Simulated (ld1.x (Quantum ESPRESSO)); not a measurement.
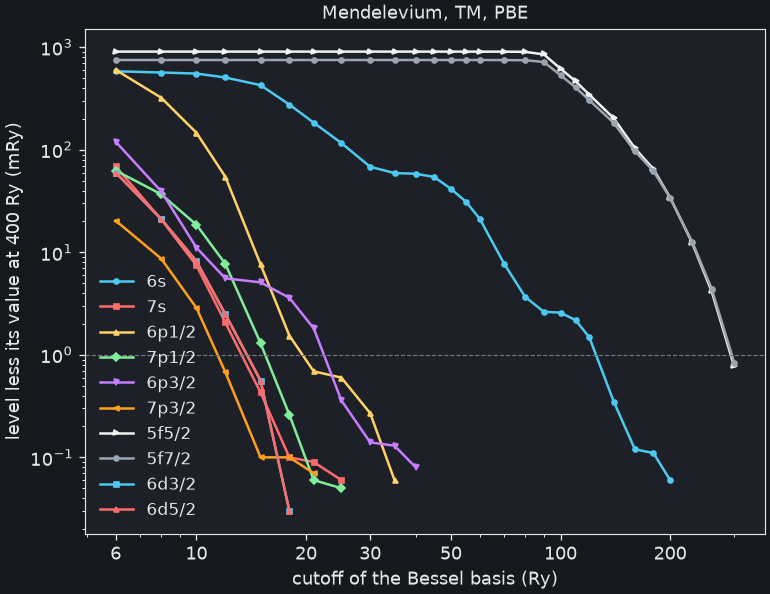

The pseudo-atom Hamiltonian at the reference potential is diagonalised in spherical Bessel functions (20 bohr box) up to the cutoff. Curves: distance of each valence level from its value at 400 Ry.

```
Element                 : Md (Z = 101)
Generator               : ld1.x (Quantum ESPRESSO) 7.5
Type                    : norm-conserving Troullier–Martins (Kleinman–Bylander form)
Functional              : PBE
Relativity              : fully relativistic
Frozen core             : [Xe] 4f14 5d10
Valence charge          : 23
Reference configuration : 5f13 6s2 6p6 6d0 7s1 7p0 (charge +1)
Partial waves           : 6s (bound): rc 1.20 bohr; 6p (bound): rc 2.30 bohr; 5f (bound): rc 0.80 bohr; 6d (bound, empty): rc 2.85 bohr
Local potential         : the d channel
Core correction         : none
```

From which cutoff is the occupation-weighted sum of levels good to 10 mRy, and to 1 mRy?

Answer. over 300 Ry and over 300 Ry, on the ladder of cutoffs that was run.

Which occupied shell is the hardest?

Answer. 5f: its level needs 300 Ry to come within 1 mRy, against 140 Ry for 6s.

At which cutoff does each level come within 1 mRy for good?

Answer. 6s: 140 Ry; 7s: 15 Ry; 6p1/2: 21 Ry; 7p1/2: 18 Ry; 6p3/2: 25 Ry; 7p3/2: 12 Ry; 5f5/2: 300 Ry; 5f7/2: 300 Ry; 6d3/2: 15 Ry; 6d5/2: 15 Ry.

The potential isn't sound: the pseudo-atom misses its own reference levels by up to 1.10 eV.

The calculation behind this took 17 s of wall time on one thread (processor not recorded).
